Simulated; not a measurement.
# Simulated STM of Ag(100)-p(2x2)-O, top site, part 3 of 3

Aim: Tersoff-Hamann images and vacuum spectra of Ag(100)-p(2x2)-O, top site.

Plane-wave DFT, PBE, built-in PAW (the session's first sound run).

So far. Step 2 (Relaxing the slab): The work function of the upper face is 6.43 eV. Step 3 (Band densities for the images): Over the biases and setpoints the corrugation runs from 0.82 to 1.5 Å.

### 4. The same run with other settings

Level of this step: plane-wave DFT, PBE, built-in PAW; Tersoff-Hamann images.

A run with a changed input: it repeats the earlier run that gave the images with kpoints.mp_grid.grid from [10, 10, 1] to [3, 3, 1]; its output block differs too.

Contents of input.yaml:

```yaml
crystal:
  lattice:
    - [5.7841334701, 0.0, 0.0]
    - [0.0, 5.7841334701, 0.0]
    - [0.0, 0.0, 25.2867862347]
  atoms:
    - { symbol: Ag, position: [0.25, 0.25, 0.3361439418] }
    - { symbol: Ag, position: [0.25, 0.75, 0.3361439418] }
    - { symbol: Ag, position: [0.75, 0.25, 0.3361439418] }
    - { symbol: Ag, position: [0.75, 0.75, 0.3361439418] }
    - { symbol: Ag, position: [0.0, 0.0, 0.4170162195] }
    - { symbol: Ag, position: [0.0, 0.5, 0.4170162195] }
    - { symbol: Ag, position: [0.5, 0.0, 0.4170162195] }
    - { symbol: Ag, position: [0.5, 0.5, 0.4170162195] }
    - { symbol: Ag, position: [0.2508837917, 0.2508837917, 0.5006493333] }
    - { symbol: Ag, position: [0.2508837917, 0.7491162083, 0.5006493333] }
    - { symbol: Ag, position: [0.7491162083, 0.2508837917, 0.5006493333] }
    - { symbol: Ag, position: [0.7491162083, 0.7491162083, 0.5006493333] }
    - { symbol: Ag, position: [0.0, 0.0, 0.5791510614] }
    - { symbol: Ag, position: [0.0, 0.5, 0.5863492508] }
    - { symbol: Ag, position: [0.5, 0.0, 0.5863492508] }
    - { symbol: Ag, position: [0.5, 0.5, 0.5819287631] }
    - { symbol: O, position: [0.0, 0.0, 0.6557323617] }
kpoints:
  mp_grid: { grid: [3, 3, 1] }
hamiltonian:
  xc: pbe
scf:
  occupations: { method: fermi_dirac, width: 0.05 }
  convergence: { dr2_threshold: 1.0e-09 }
  n_extra_bands: 33
efield:
  axis: 3
  dipole_correction: true
  ramp_position: 0.97
  ramp_width: 0.06
output:
  band_densities: [{ e_range: [-0.5, 0] }, { e_range: [0, 0.5] }]
  write_potential: true
  write_density: true
  volumetric_format: npy
```

Launch:

```console
dft run input.yaml --threads 8 --pin off --max-ram 12288MiB --backend cpu --events-out ev --progress --plain --runs-dir out
```

Numbers of over 12 decimals in the logs are rounded to 6 here.

What it wrote:

```text
[...]
Crystal: 17 atoms, lattice volume = 846.000 Å³
Basis set: ecut = 420 eV, 16625 PW (Γ)
Bands: 188, of which v1, the nominal top of the filled ones, is band 155 counted from 1 (154 counted from 0)
Symmetry: 8 space group operations
[...]
k-points: 3 of 9
[...]
SCF iter   1: F=—  HF=-122008.924610 eV  |F-HF|=—  |Δ(HF+E_count)|=         —  Δρ=2.24e-3  dr2=1.97e-1  ethr=1.77e-3  p=-0.395 e·Å  D=-8.45e-2 V/Å  ΔV_dip=2.14 eV  dr2_dipole=6.27e-3  V_vac-E_F(+/−)=6.09/3.96 eV  ⟨swp⟩=7.7  Hψ=2420  notcnv=0  defer=23
[...]
SCF iter  12: F=-122008.931929 eV  HF=-122008.931929 eV  |F-HF|=2.33e-10  |Δ(HF+E_count)|=   2.28e-9  Δρ=1.77e-7  dr2=3.04e-10  ethr=1.00e-12  p=-0.408 e·Å  D=-8.73e-2 V/Å  ΔV_dip=2.21 eV  dr2_dipole=5.18e-17  V_vac-E_F(+/−)=6.31/4.11 eV  ⟨swp⟩=21.3  Hψ=2520  notcnv=0
SCF 1 converged in 12 iterations: F = -122008.931929 eV  dr2 = 3.04e-10
[...]
SCF converged after 12 iterations
Free energy (F): -122008.931929 eV
[...]
Internal energy: -122008.838696 eV  (E = F + TS)
E sigma→0 (E₀):  -122008.885313 eV
Entropy (-TS):   -0.093234 eV (-5.484 meV/atom)
Fermi energy:    2.215497 eV
Dipole field:    D = -0.087253 V/Å  (p = -0.407935 e·Å, saw-weighted, corrected)
Work function:   Φ+ = 6.3119 eV   Φ− = 4.1056 eV
[...]
--- Band table (eV) ---
  k-point 0: bands = [... 151 lower, 1.6298, 1.6298, 1.6668, 1.7310, 2.1983, 2.2069, 2.4649, 2.8736, ... 29 higher]
  k-point 1: bands = [... 151 lower, 1.3913, 1.7352, 2.2462, 2.2908, 2.3283, 3.0680, 3.1920, 3.4020, ... 29 higher]
  k-point 2: bands = [... 151 lower, 0.5957, 0.7532, 1.4365, 1.6826, 1.8606, 2.3314, 2.7174, 2.9627, ... 29 higher]
--- Band densities, each state counted as filled ---
  window                                       electrons  max residual (eV)  cut levels
  e_range: [-0.5, 0]                            2.444444             2.2e-6           0
  e_range: [0, 0.5]                             3.777778             3.3e-5           0
```

The job ended after 20 s (8 threads of Arm Neoverse N1, shared host; peak memory 2.2 GiB; 2.5 min of CPU time).

| quantity | this run | earlier run | difference |
| --- | --- | --- | --- |
| work function, upper face (eV) | 6.312 | 6.431 | -0.12 |
| work function, lower face (eV) | 4.106 | 4.205 | -0.099 |
| dipole along the normal (e·Å) | -0.4079 | -0.4115 | 0.0036 |
| decay constant at -0.5 V (Å⁻¹) | 1.519 | 1.508 | 0.011 |
| corrugation at -0.5 V, setpoint from 3.5 Å (Å) | 1.710 | 1.544 | 0.17 |
| decay constant at +0.5 V (Å⁻¹) | 1.325 | 1.363 | -0.038 |
| corrugation at +0.5 V, setpoint from 3.5 Å (Å) | 0.7778 | 0.9754 | -0.20 |

What moves beyond 0.01 in its unit (for the dipole 0.5 % and 5e-5 e·Å, for corrugations under 0.1 Å a tenth of their size): corrugation at +0.5 V, setpoint from 3.5 Å (-0.198 Å), corrugation at -0.5 V, setpoint from 3.5 Å (+0.166 Å), work function, upper face (-0.119 eV), work function, lower face (-0.0995 eV) and decay constant at +0.5 V (-0.0378 Å⁻¹), among others.

The change shows in the results, which are not taken further.

### 5. Varying the input: efield.ramp_width = 0.15

Another changed input: it repeats the earlier run that gave the images with efield.ramp_width from 0.06 to 0.15; its output block differs too.

Changes to input.yaml since step 4:

```diff
@@ -24,3 +24,3 @@
 kpoints:
-  mp_grid: { grid: [3, 3, 1] }
+  mp_grid: { grid: [10, 10, 1] }
 hamiltonian:
@@ -35,3 +35,3 @@
   ramp_position: 0.97
-  ramp_width: 0.06
+  ramp_width: 0.15
 output:
```

What it wrote:

```text
[...]
Crystal: 17 atoms, lattice volume = 846.000 Å³
Basis set: ecut = 420 eV, 16625 PW (Γ)
Bands: 188, of which v1, the nominal top of the filled ones, is band 155 counted from 1 (154 counted from 0)
Symmetry: 8 space group operations
[...]
k-points: 21 of 100
[...]
SCF iter   1: F=—  HF=-122009.216921 eV  |F-HF|=—  |Δ(HF+E_count)|=         —  Δρ=1.91e-3  dr2=8.63e-2  ethr=1.77e-3  p=-0.398 e·Å  D=-8.51e-2 V/Å  ΔV_dip=2.15 eV  dr2_dipole=2.52e-2  V_vac-E_F(+/−)=6.28/4.13 eV  ⟨swp⟩=7.4  Hψ=16525  notcnv=0  defer=260
[...]
SCF iter  11: F=-122009.236156 eV  HF=-122009.236156 eV  |F-HF|=3.49e-10  |Δ(HF+E_count)|=   4.76e-9  Δρ=1.28e-7  dr2=1.67e-10  ethr=1.00e-12  p=-0.412 e·Å  D=-8.80e-2 V/Å  ΔV_dip=2.23 eV  dr2_dipole=2.44e-12  V_vac-E_F(+/−)=6.43/4.20 eV  ⟨swp⟩=22.2  Hψ=18667  notcnv=0
WARN: efield: at this solve's end the planar-averaged density reaches 1.12e-5 e/Å³ inside the ramp window [0.9305, 0.1595] (bound 1e-5 e/Å³); the window's nearer edge stands 4.47 Å from this solve's nearest atom along the axis. Its work functions, free energy, forces, stress, dipole, levels and responses can be off, and this figure does not tell by how much. A short vacuum, a low `basis.ecutwfc` or `basis.ecutrho_ratio` and negative occupations (`scf.occupations.method`) can put density there. See the manual's quickstart, § The vacuum guard
SCF 1 converged in 11 iterations: F = -122009.236156 eV  dr2 = 1.67e-10
[...]
SCF converged after 11 iterations
Free energy (F): -122009.236156 eV
[...]
Internal energy: -122009.189292 eV  (E = F + TS)
E sigma→0 (E₀):  -122009.212724 eV
Entropy (-TS):   -0.046864 eV (-2.757 meV/atom)
Fermi energy:    1.974475 eV
Dipole field:    D = -0.088027 V/Å  (p = -0.411552 e·Å, saw-weighted, corrected)
Work function:   Φ+ = 6.4308 eV   Φ− = 4.2047 eV
[...]
Vacuum region:   at the solve's end the planar-averaged density reaches 1.12e-5 e/Å³ inside the ramp window [0.9305, 0.1595] (bound 1e-5 e/Å³)
[...]
--- Band table (eV; the first three rows and the last of 21) ---
  k-point 0: bands = [... 151 lower, 1.5838, 1.5838, 1.6039, 1.6935, 2.1348, 2.1487, 2.3766, 2.8220, ... 29 higher]
  k-point 1: bands = [... 151 lower, 1.4330, 1.6081, 1.6574, 1.7395, 2.2368, 2.4119, 2.6731, 2.8783, ... 29 higher]
  k-point 2: bands = [... 151 lower, 1.3706, 1.5485, 1.8577, 1.8758, 2.4651, 2.5179, 2.8511, 3.0478, ... 29 higher]
  k-point 20: bands = [... 151 lower, 0.2158, 0.3290, 1.2282, 1.5515, 1.5515, 2.2177, 2.5054, 2.5054, ... 29 higher]
--- Band densities, each state counted as filled ---
  window                                       electrons  max residual (eV)  cut levels
  e_range: [-0.5, 0]                            4.000000             2.5e-6           0
  e_range: [0, 0.5]                             2.520000             2.1e-5           0
```

The job ended after 2.2 min (8 threads; peak memory 7 GiB).

This step gave:

```
dipole along the normal : -0.4116 e·Å
```

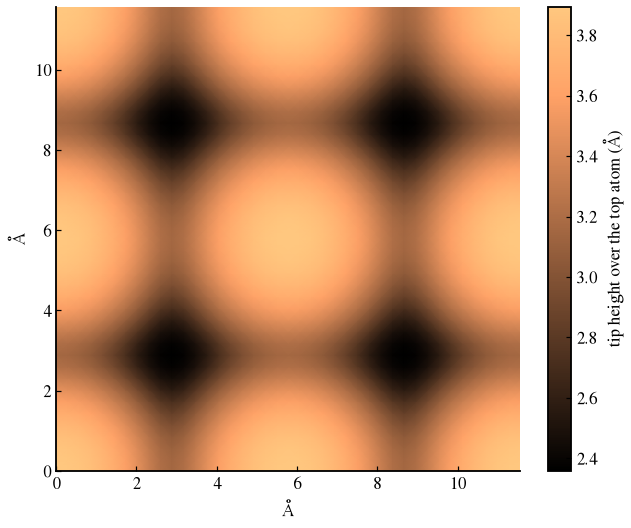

Tip height over the top atom over a1 and a2. Constant current at the density 1.032e-06 e/Å^3, sample bias -0.5 V. The cell is repeated, with its origin at the lower left corner.

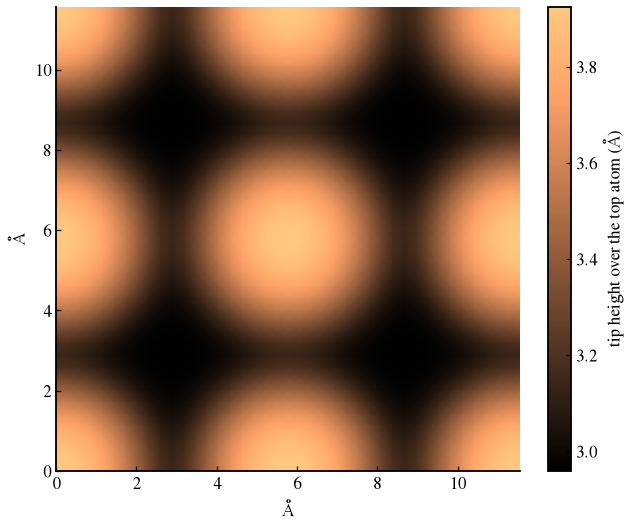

Tip height over the top atom over a1 and a2. Constant current at the density 1.118e-06 e/Å^3, sample bias +0.5 V. The cell is repeated, with its origin at the lower left corner.

```csv
quantity,this run,earlier run,difference
"work function, upper face (eV)",6.431,6.431,8.0e-5
"work function, lower face (eV)",4.205,4.205,-3.3e-4
dipole along the normal (e·Å),-0.4116,-0.4115,-4.7e-5
decay constant at -0.5 V (Å⁻¹),1.508,1.508,6.1e-5
"corrugation at -0.5 V, setpoint from 3.5 Å (Å)",1.544,1.544,-5.2e-6
decay constant at +0.5 V (Å⁻¹),1.363,1.363,-1.5e-4
"corrugation at +0.5 V, setpoint from 3.5 Å (Å)",0.9754,0.9754,5.5e-6
```

Nothing in the table moves by 0.01 in its unit (for the dipole 0.5 % and 5e-5 e·Å).

### 6. What came out

```
work function                                                         : 6.43 eV
filled states, sample bias -0.1 V, setpoint the mean density at 3.5 Å : corrugation 0.86 Å, highest 1.3 Å off the nearest upper atom (O)
filled states, sample bias -0.5 V, setpoint the mean density at 3.5 Å : corrugation 1.5 Å, highest over O
filled states, sample bias -1 V, setpoint the mean density at 3.5 Å   : corrugation 1.2 Å, highest over O
empty states, sample bias +0.1 V, setpoint the mean density at 3.5 Å  : corrugation 1.5 Å, highest over O
empty states, sample bias +0.5 V, setpoint the mean density at 3.5 Å  : corrugation 0.98 Å, highest over O
empty states, sample bias +1 V, setpoint the mean density at 3.5 Å    : corrugation 0.82 Å, highest over O
```

What this shows: The bright spots lie over a site between the upper atoms or, by bias and height, over O in the filled states and over O in the empty states, with corrugations from 0.82 to 1.5 Å. Between 3 and 5 Å the density falls as exp(−2κz) with κ from 1.33 to 1.53 Å⁻¹, so the current drops by a factor of 14 to 21 per ångström. Windows of 0.1 eV or less hold few states of the mesh, so their images are sensitive to sampling. The Tersoff-Hamann model takes an s-wave tip and leaves out forces between tip and sample. The in-plane cell was held at the value typed in, not relaxed. Spin-orbit coupling is left out, which matters for the bands of elements this heavy.

[Logs are printed without paths, hosts, clocks, repeated set-up lines and the standing remarks that a program may print on its own settings, such as how far it seeks lower states.]

[Hosts, paths, dates, database ids (printed as entryN), source tags and the programs' standing remarks are cut or masked in the printed files.]
